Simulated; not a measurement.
**Geometry relaxation of C3H4O**

C3H4O, SMILES CC=C=O, computed with HF/STO-3G, RHF.

The geometry comes from this level: PBE0-D4/def2-TZVP. Figures and captions count atoms from 1; the log counts them from 0 in places.

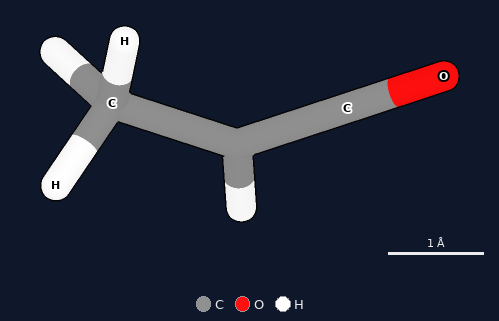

Fig. 1: The structure as given in the input (stick view, seen at a tilt).

### Results in brief

- outcome: converged
- total energy: −188.308597 hartree
- basis functions: 24
- largest force: 0.000 eV/Å
- SCF solution under orbital rotations: stable
- HOMO: −7.08 eV
- LUMO: 7.20 eV
- dipole moment: 1.05 D
- hardware: 1 thread of Arm Neoverse V1, 24 GiB of memory available, shared host
- wall time: 3.9 s
- peak memory: 0.087 GiB

### Input file
```yaml
crystal:
  periodic: [false, false, false]
  atoms:
    - {symbol: C, position_ang: [-0.527260, 0.797080, -0.183660]}
    - {symbol: C, position_ang: [-0.086970, -0.563690, 0.274760]}
    - {symbol: C, position_ang: [1.122630, -1.027770, 0.097370]}
    - {symbol: O, position_ang: [2.196540, -1.437400, -0.061070]}
    - {symbol: H, position_ang: [-1.351730, 0.723880, -0.897750]}
    - {symbol: H, position_ang: [-0.866500, 1.405090, 0.659100]}
    - {symbol: H, position_ang: [0.287360, 1.332930, -0.671970]}
    - {symbol: H, position_ang: [-0.774070, -1.230150, 0.783200]}
basis:
  gaussian:
    orbitals: STO-3G
relax:
  f_tol: 0.002
magnetization:
  spin_polarized: false
output: {orbitals: {seedname: orbitals}}
hamiltonian:
  xc: hf
```

Launched with:
```bash
dft run input.yaml --threads 1 --pin off --max-ram 3480MiB --events-out events.jsonl --progress --plain --runs-dir runs
```

### Log
```
The last accepted step is kept in runs//last_step.txt (removed where the run ends without a failure and the disk answers)
Functional definition: HF
  name "HF"
  exchange = exact_x
  correlation = 0
360 factors; integrals over basis functions are off by at most 1.3e-5 eV
mean field evaluation 1: about -5121.7340 eV, gradient 2.7e1 eV
mean field evaluation 2: about -5121.8215 eV, gradient 2.7e1 eV
mean field evaluation 4: about -5124.0407 eV, gradient 2.8e0 eV
mean field evaluation 8: about -5124.0877 eV, gradient 2.4e-4 eV
mean field -5124.08612365 eV, -188.3066918137 hartree, gradient 3.7e-5 eV, S^2 0.000000; 0 other end points of the search recorded, 0 dependent functions left out
the calculation of the forces begins
reference -5124.08612365 eV, -188.3066918137 hartree; 15, 15 occupied and 9, 9 virtual orbitals, 360 factors
relax step   1: F+E_penalty+E_count = -5124.08612365 eV  Δ(F+E_penalty+E_count) = +0.000e0 eV  max|allowed force component| = 3.224e0 eV/Å  Δτ_max = 0.0000 Å  (32 SCF iters, accepted)
these checks for a lower state are left out or cut short: starts, cluster_reference, orbital_swaps, neighbouring_geometries, increment
360 factors; integrals over basis functions are off by at most 1.3e-5 eV
mean field evaluation 16: about -5124.1353 eV, gradient 2.9e-4 eV
mean field -5124.13526991 eV, -188.3084979056 hartree, gradient 1.6e-5 eV, S^2 0.000000; 0 other end points of the search recorded, 0 dependent functions left out
the calculation of the forces begins
reference -5124.13526991 eV, -188.3084979056 hartree; 15, 15 occupied and 9, 9 virtual orbitals, 360 factors
relax step   2: F+E_penalty+E_count = -5124.13526991 eV  Δ(F+E_penalty+E_count) = -4.915e-2 eV  max|allowed force component| = 3.255e-1 eV/Å  Δτ_max = 0.0280 Å  (30 SCF iters, accepted)
these checks for a lower state are left out or cut short: starts, cluster_reference, orbital_swaps, neighbouring_geometries, increment
360 factors; integrals over basis functions are off by at most 1.2e-5 eV
mean field -5124.13753356 eV, -188.3085810932 hartree, gradient 1.6e-5 eV, S^2 0.000000; 0 other end points of the search recorded, 0 dependent functions left out
the calculation of the forces begins
reference -5124.13753356 eV, -188.3085810932 hartree; 15, 15 occupied and 9, 9 virtual orbitals, 360 factors
relax step   3: F+E_penalty+E_count = -5124.13753356 eV  Δ(F+E_penalty+E_count) = -2.264e-3 eV  max|allowed force component| = 1.200e-1 eV/Å  Δτ_max = 0.0079 Å  (31 SCF iters, accepted)
these checks for a lower state are left out or cut short: starts, cluster_reference, orbital_swaps, neighbouring_geometries, increment
360 factors; integrals over basis functions are off by at most 1.2e-5 eV
mean field evaluation 32: about -5124.1379 eV, gradient 1.6e-5 eV
mean field -5124.13794330 eV, -188.3085961510 hartree, gradient 1.6e-5 eV, S^2 0.000000; 0 other end points of the search recorded, 0 dependent functions left out
the calculation of the forces begins
reference -5124.13794330 eV, -188.3085961510 hartree; 15, 15 occupied and 9, 9 virtual orbitals, 360 factors
relax step   4: F+E_penalty+E_count = -5124.13794330 eV  Δ(F+E_penalty+E_count) = -4.097e-4 eV  max|allowed force component| = 2.969e-2 eV/Å  Δτ_max = 0.0064 Å  (30 SCF iters, accepted)
these checks for a lower state are left out or cut short: starts, cluster_reference, orbital_swaps, neighbouring_geometries, increment
360 factors; integrals over basis functions are off by at most 1.2e-5 eV
mean field -5124.13796382 eV, -188.3085969049 hartree, gradient 1.6e-5 eV, S^2 0.000000; 0 other end points of the search recorded, 0 dependent functions left out
the calculation of the forces begins
reference -5124.13796382 eV, -188.3085969049 hartree; 15, 15 occupied and 9, 9 virtual orbitals, 360 factors
relax step   5: F+E_penalty+E_count = -5124.13796382 eV  Δ(F+E_penalty+E_count) = -2.052e-5 eV  max|allowed force component| = 1.104e-2 eV/Å  Δτ_max = 0.0019 Å  (32 SCF iters, accepted)
these checks for a lower state are left out or cut short: starts, cluster_reference, orbital_swaps, neighbouring_geometries, increment
360 factors; integrals over basis functions are off by at most 1.2e-5 eV
mean field -5124.13796997 eV, -188.3085971309 hartree, gradient 1.6e-5 eV, S^2 0.000000; 0 other end points of the search recorded, 0 dependent functions left out
the calculation of the forces begins
reference -5124.13796997 eV, -188.3085971309 hartree; 15, 15 occupied and 9, 9 virtual orbitals, 360 factors
relax step   6: F+E_penalty+E_count = -5124.13796997 eV  Δ(F+E_penalty+E_count) = -6.150e-6 eV  max|allowed force component| = 1.005e-2 eV/Å  Δτ_max = 0.0011 Å  (32 SCF iters, accepted)
these checks for a lower state are left out or cut short: starts, cluster_reference, orbital_swaps, neighbouring_geometries, increment
360 factors; integrals over basis functions are off by at most 1.2e-5 eV
mean field -5124.13797437 eV, -188.3085972925 hartree, gradient 1.6e-5 eV, S^2 0.000000; 0 other end points of the search recorded, 0 dependent functions left out
the calculation of the forces begins
reference -5124.13797437 eV, -188.3085972925 hartree; 15, 15 occupied and 9, 9 virtual orbitals, 360 factors
relax step   7: F+E_penalty+E_count = -5124.13797437 eV  Δ(F+E_penalty+E_count) = -4.398e-6 eV  max|allowed force component| = 2.197e-3 eV/Å  Δτ_max = 0.0008 Å  (32 SCF iters, accepted)
these checks for a lower state are left out or cut short: starts, cluster_reference, orbital_swaps, neighbouring_geometries, increment
360 factors; integrals over basis functions are off by at most 1.2e-5 eV
mean field -5124.13797426 eV, -188.3085972885 hartree, gradient 1.6e-5 eV, S^2 0.000000; 0 other end points of the search recorded, 0 dependent functions left out
the calculation of the forces begins
reference -5124.13797426 eV, -188.3085972885 hartree; 15, 15 occupied and 9, 9 virtual orbitals, 360 factors
relax step   8: F+E_penalty+E_count = -5124.13797426 eV  Δ(F+E_penalty+E_count) = +1.091e-7 eV  max|allowed force component| = 3.904e-3 eV/Å  Δτ_max = 0.0003 Å  (32 SCF iters, rejected (line search))
these checks for a lower state are left out or cut short: starts, cluster_reference, orbital_swaps, neighbouring_geometries, increment
360 factors; integrals over basis functions are off by at most 1.2e-5 eV
mean field evaluation 64: about -5124.1380 eV, gradient 1.4e-4 eV
mean field -5124.13797465 eV, -188.3085973030 hartree, gradient 1.6e-5 eV, S^2 0.000000; 0 other end points of the search recorded, 0 dependent functions left out
the calculation of the forces begins
reference -5124.13797465 eV, -188.3085973030 hartree; 15, 15 occupied and 9, 9 virtual orbitals, 360 factors
relax step   9: F+E_penalty+E_count = -5124.13797465 eV  Δ(F+E_penalty+E_count) = -2.836e-7 eV  max|allowed force component| = 3.005e-4 eV/Å  Δτ_max = 0.0002 Å  (31 SCF iters, accepted)
```

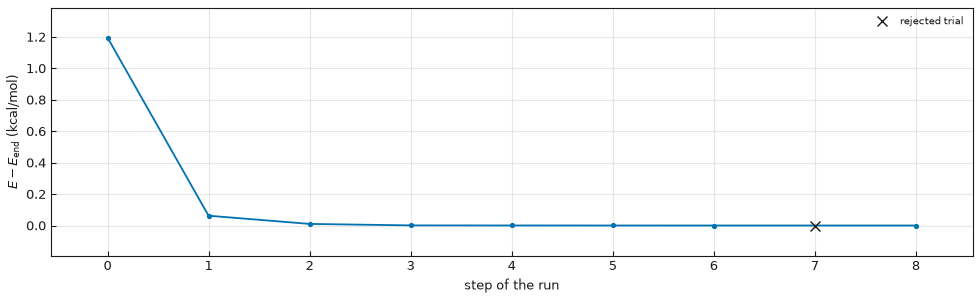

Fig. 2: Progress of the relaxation, step by step (the first geometry is step 0 here and step 1 in the log).

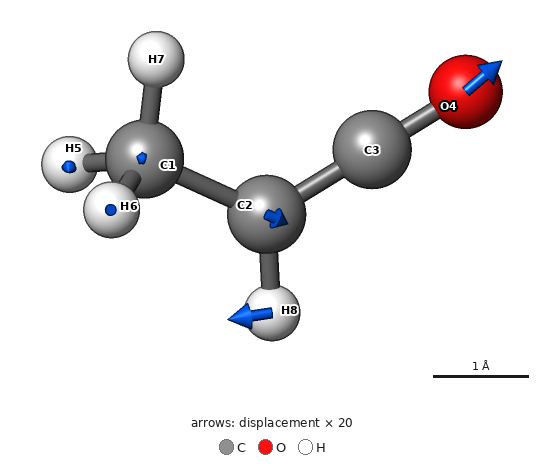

Fig. 3: The starting structure with the displacements as blue arrows, magnified 20 times (ball-and-stick view, seen at a tilt). The two geometries are laid on each other by the best rigid fit. The energy falls by 1.20 kcal/mol in 8 geometry steps. The largest force component goes from 3.2 to 0.0003 eV/Å. The line search rejected the trial step at point 7 (counted from 0) and went back. The atom that moves furthest after the best rigid fit is O4 (0.026 Å). By element the largest moves are O 0.026 Å, H 0.024 Å, C 0.014 Å. Among the contacts that change: C3–O4 1.160 → 1.185 Å, C1–C2 1.502 → 1.520 Å, C2–C3 1.308 → 1.301 Å, C2–H8 1.084 → 1.079 Å. Among the angles that change: C3–C2–H8 115.6° → 117.9°. (Atoms are counted from 1 in the order of the input.)

```
360 factors; integrals over basis functions are off by at most 1.2e-5 eV
mean field -5124.13797465 eV, -188.3085973030 hartree, gradient 1.6e-5 eV, S^2 0.000000; 1 other end points of the search recorded, 0 dependent functions left out
the calculation of the forces begins
reference -5124.13797465 eV, -188.3085973030 hartree; 15, 15 occupied and 9, 9 virtual orbitals, 360 factors
Total energy: -5124.13797465 eV, -188.3085973030 hartree
Atom 0 at    -0.529348     0.801346    -0.184835 Å, force    -0.000300    -0.000142    -0.000139 eV/Å
Atom 1 at    -0.083143    -0.576318     0.278535 Å, force     0.000203     0.000031     0.000230 eV/Å
Atom 2 at     1.122695    -1.029606     0.098536 Å, force     0.000034    -0.000212     0.000219 eV/Å
Atom 3 at     2.221392    -1.441934    -0.065729 Å, force     0.000070     0.000130    -0.000142 eV/Å
Atom 4 at    -1.353790     0.725709    -0.891973 Å, force    -0.000033     0.000164    -0.000034 eV/Å
Atom 5 at    -0.869039     1.403453     0.656316 Å, force     0.000094    -0.000009     0.000081 eV/Å
Atom 6 at     0.283948     1.331894    -0.671711 Å, force     0.000046    -0.000062    -0.000044 eV/Å
Atom 7 at    -0.792716    -1.214574     0.780842 Å, force    -0.000113     0.000100    -0.000171 eV/Å
Dipole moment:    -0.197952     0.090180     0.022638 e Å
```

### Trajectory as extended XYZ (Å, eV, eV/Å), 9 frames, from step=1 to step=9
```
8
Properties=species:S:1:pos:R:3:forces:R:3 step=1 energy=-5124.08612
C    -0.5273    0.7971   -0.1837   -0.2832   0.7341  -0.2318
C    -0.0870   -0.5637    0.2748    0.5829  -1.1406   0.3165
C     1.1226   -1.0278    0.0974   -3.2237   1.3898   0.4054
O     2.1965   -1.4374   -0.0611    2.9183  -1.1447  -0.4165
H    -1.3517    0.7239   -0.8978    0.1101   0.0529   0.1461
H    -0.8665    1.4051    0.6591    0.0117  -0.0857  -0.1700
H     0.2874    1.3329   -0.6720   -0.1222  -0.1135   0.0872
H    -0.7741   -1.2302    0.7832    0.0060   0.3076  -0.1369
8
Properties=species:S:1:pos:R:3:forces:R:3 step=2 energy=-5124.13527
C    -0.5319    0.8014   -0.1841   -0.0596   0.2099  -0.0733
C    -0.0838   -0.5715    0.2771    0.1990  -0.2987   0.0682
C     1.1219   -1.0312    0.0991    0.2524   0.0136  -0.0852
O     2.2213   -1.4503   -0.0630   -0.3255   0.1093   0.0545
H    -1.3557    0.7325   -0.8933    0.0125  -0.0529   0.0073
H    -0.8735    1.4089    0.6529    0.0185  -0.0445   0.0259
H     0.2813    1.3331   -0.6704    0.0051  -0.0138   0.0043
H    -0.7796   -1.2231    0.7817   -0.1025   0.0771  -0.0018
8
Properties=species:S:1:pos:R:3:forces:R:3 step=3 energy=-5124.13753
C    -0.5307    0.8029   -0.1851   -0.0171   0.0343  -0.0096
C    -0.0823   -0.5729    0.2772    0.0461  -0.1200   0.0375
C     1.1225   -1.0303    0.0986    0.0774   0.0234  -0.0344
O     2.2201   -1.4482   -0.0635   -0.0693   0.0226   0.0120
H    -1.3548    0.7269   -0.8927    0.0036  -0.0030   0.0025
H    -0.8716    1.4046    0.6559    0.0027  -0.0043  -0.0011
H     0.2821    1.3347   -0.6715   -0.0005  -0.0006   0.0003
H    -0.7854   -1.2177    0.7809   -0.0429   0.0475  -0.0073
8
Properties=species:S:1:pos:R:3:forces:R:3 step=4 energy=-5124.13794
C    -0.5301    0.8021   -0.1850    0.0143  -0.0098  -0.0007
C    -0.0818   -0.5752    0.2778   -0.0065  -0.0091   0.0069
C     1.1237   -1.0299    0.0981   -0.0297   0.0144   0.0034
O     2.2211   -1.4457   -0.0646    0.0233  -0.0043  -0.0057
H    -1.3543    0.7256   -0.8922   -0.0020  -0.0008  -0.0016
H    -0.8706    1.4033    0.6564   -0.0005   0.0010   0.0026
H     0.2826    1.3338   -0.6714    0.0004   0.0034  -0.0017
H    -0.7906   -1.2140    0.7808    0.0008   0.0052  -0.0031
8
Properties=species:S:1:pos:R:3:forces:R:3 step=5 energy=-5124.13796
C    -0.5294    0.8016   -0.1849   -0.0037   0.0002   0.0024
C    -0.0825   -0.5756    0.2785   -0.0027   0.0014  -0.0026
C     1.1231   -1.0293    0.0982    0.0036  -0.0110   0.0036
O     2.2210   -1.4439   -0.0653    0.0025   0.0049  -0.0023
H    -1.3537    0.7251   -0.8921   -0.0003   0.0029  -0.0002
H    -0.8698    1.4030    0.6565   -0.0009   0.0029  -0.0020
H     0.2833    1.3332   -0.6716    0.0008  -0.0024   0.0007
H    -0.7919   -1.2141    0.7808    0.0007   0.0011   0.0003
8
Properties=species:S:1:pos:R:3:forces:R:3 step=6 energy=-5124.13797
C    -0.5295    0.8014   -0.1849   -0.0011   0.0016  -0.0023
C    -0.0830   -0.5762    0.2783   -0.0010   0.0058   0.0012
C     1.1229   -1.0293    0.0981    0.0038  -0.0100   0.0040
O     2.2212   -1.4429   -0.0655   -0.0018   0.0045  -0.0023
H    -1.3537    0.7257   -0.8923    0.0004   0.0006   0.0005
H    -0.8696    1.4032    0.6563    0.0005  -0.0008  -0.0003
H     0.2838    1.3323   -0.6714   -0.0007   0.0000   0.0001
H    -0.7922   -1.2143    0.7813   -0.0002  -0.0016  -0.0008
8
Properties=species:S:1:pos:R:3:forces:R:3 step=7 energy=-5124.13797
C    -0.5294    0.8014   -0.1848    0.0005   0.0005  -0.0003
C    -0.0831   -0.5763    0.2786   -0.0007   0.0001   0.0001
C     1.1227   -1.0295    0.0985    0.0006  -0.0022   0.0009
O     2.2213   -1.4421   -0.0657    0.0000   0.0010  -0.0005
H    -1.3538    0.7257   -0.8921    0.0001   0.0000   0.0002
H    -0.8692    1.4034    0.6563    0.0000   0.0000  -0.0001
H     0.2840    1.3319   -0.6716   -0.0004   0.0005  -0.0001
H    -0.7926   -1.2146    0.7809    0.0000   0.0000  -0.0001
8
Properties=species:S:1:pos:R:3:forces:R:3 step=8 energy=-5124.13797 accepted=F
C    -0.5294    0.8014   -0.1848    0.0010  -0.0036   0.0013
C    -0.0832   -0.5764    0.2786    0.0036   0.0010  -0.0022
C     1.1228   -1.0297    0.0986   -0.0039   0.0019   0.0004
O     2.2215   -1.4419   -0.0656   -0.0010   0.0004   0.0002
H    -1.3539    0.7258   -0.8919    0.0000  -0.0002   0.0001
H    -0.8689    1.4036    0.6563   -0.0001   0.0001   0.0002
H     0.2839    1.3319   -0.6719    0.0004  -0.0002   0.0000
H    -0.7928   -1.2147    0.7807    0.0001   0.0006  -0.0001
8
Properties=species:S:1:pos:R:3:forces:R:3 step=9 energy=-5124.13797
C    -0.5293    0.8013   -0.1848   -0.0003  -0.0001  -0.0001
C    -0.0831   -0.5763    0.2785    0.0002   0.0000   0.0002
C     1.1227   -1.0296    0.0985    0.0000  -0.0002   0.0002
O     2.2214   -1.4419   -0.0657    0.0001   0.0001  -0.0001
H    -1.3538    0.7257   -0.8920    0.0000   0.0002   0.0000
H    -0.8690    1.4035    0.6563    0.0001   0.0000   0.0001
H     0.2839    1.3319   -0.6717    0.0000  -0.0001   0.0000
H    -0.7927   -1.2146    0.7808   -0.0001   0.0001  -0.0002
```

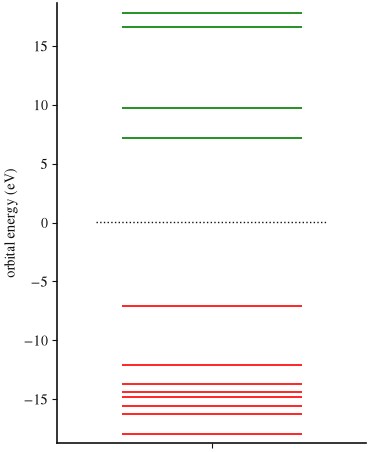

Fig. 4: Orbital energies near the frontier; the dotted line parts filled from empty levels, and levels within 0.02 eV of each other stand side by side. Highest filled −7.08 eV, lowest empty 7.20 eV, 14.28 eV apart.

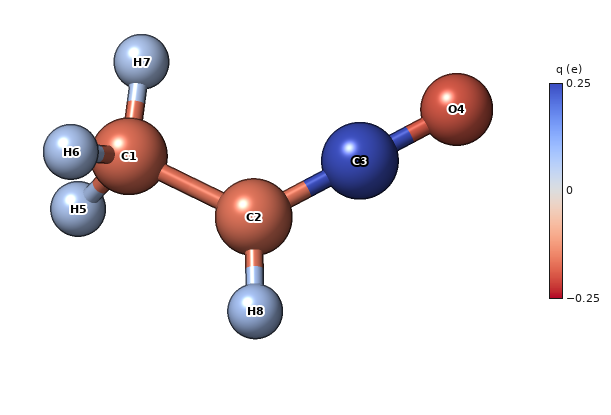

Fig. 5: Mulliken charges, as the colour of each atom (ball-and-stick view, seen at a tilt; atoms are numbered from 1 in the order of the input). By element: C −0.17 to +0.24, O −0.19 and H +0.06 to +0.08 e.
